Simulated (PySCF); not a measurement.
## Core-level calculation, with input and output: GeHF3

- system: GeHF3, SMILES [F][GeH]([F])[F]
- method: delta-SCF UKS SCAN, pcX-2 on the ionised atom, pcseg-1 elsewhere, non-relativistic (PySCF 2.14.0)

It belongs to a series of runs on one base structure; here: no relativity. Figures and captions count atoms from 1; the log counts them from 0 in places.

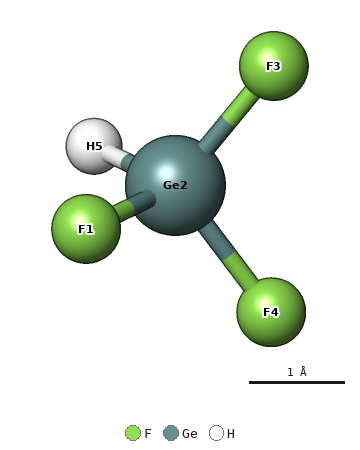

**Figure 1.** The input geometry (ball-and-stick view, seen at a tilt; atoms are numbered from 1 in the order of the input). Sticks mark near contacts. Bond lengths as drawn: F–Ge 1.71 Å and Ge–H 1.52 Å.

The input:
```
{"job": {"kind": "xps", "x2c": false}, "charge": 0, "multiplicity": 1}
F      1.617165     0.398774    -0.521286
Ge     0.046809    -0.011726     0.026225
F     -0.967598     1.308540    -0.376874
F     -0.472886    -1.330291    -0.934860
H      0.019072    -0.335411     1.508058
```

The first line tells a small driver script what to run in PySCF; the rest is the geometry in Å.

Launched with:
```bash
OMP_NUM_THREADS=1 python <driver script> task.json out
```

The program's output:
```
ground state, core basis on atom 0 (F), 105 functions
  cycle   1  E = -2376.74725072  |g| = 9.73e-01
  cycle   2  E = -2376.22971841  |g| = 2.04e+00
  cycle   3  E = -2376.90183671  |g| = 9.64e-02
  cycle   4  E = -2376.90230794  |g| = 9.84e-02
  cycle   5  E = -2376.90366713  |g| = 1.92e-02
  cycle   6  E = -2376.90373568  |g| = 4.53e-03
  cycle   7  E = -2376.90374162  |g| = 6.05e-04
  cycle   8  E = -2376.90374204  |g| = 1.96e-04
  E(ground) = -2377.01953965 Eh
hole in F 1s of atom 0
  cycle   1  E = -2350.56265064  |g| = 2.58e+00
  cycle   2  E = -2350.51485546  |g| = 2.14e+00
  cycle   3  E = -2351.39245667  |g| = 4.53e-01
  cycle   4  E = -2351.36885831  |g| = 5.07e-01
  cycle   5  E = -2351.45595285  |g| = 3.06e-02
  cycle   6  E = -2351.45632409  |g| = 9.06e-03
  cycle   7  E = -2351.45637017  |g| = 2.35e-03
  cycle   8  E = -2351.45637526  |g| = 1.63e-03
  cycle   9  E = -2351.45637730  |g| = 7.58e-04
  cycle  10  E = -2351.45637681  |g| = 6.40e-05
  E(ion) = -2351.58041316 Eh   <S^2> = 0.7569   hole on atom = 1.000   binding energy = 692.234 eV
```

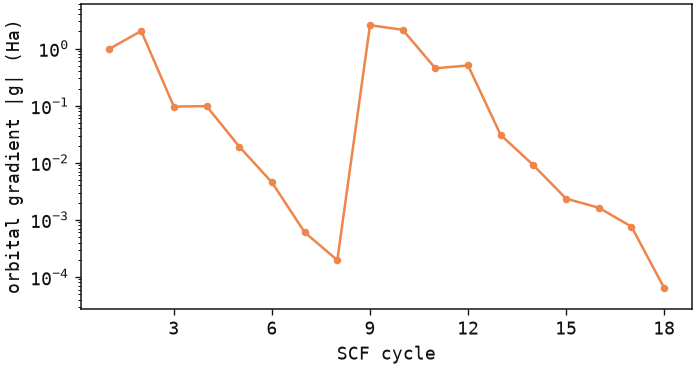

**Figure 2.** Convergence of the self-consistent field: orbital gradient |g| against the SCF cycle. All cycles printed in the log are drawn one after another.

Summary:

```json
{"quantity": "outcome", "value": "converged"}
{"quantity": "hardware", "value": "1 CPU thread, shared host"}
{"quantity": "wall time", "value": "2.4 s"}
{"quantity": "peak memory", "value": "0.36 GiB"}
```

Hardware used: one thread of Arm Neoverse V1. The machine was shared with other jobs.
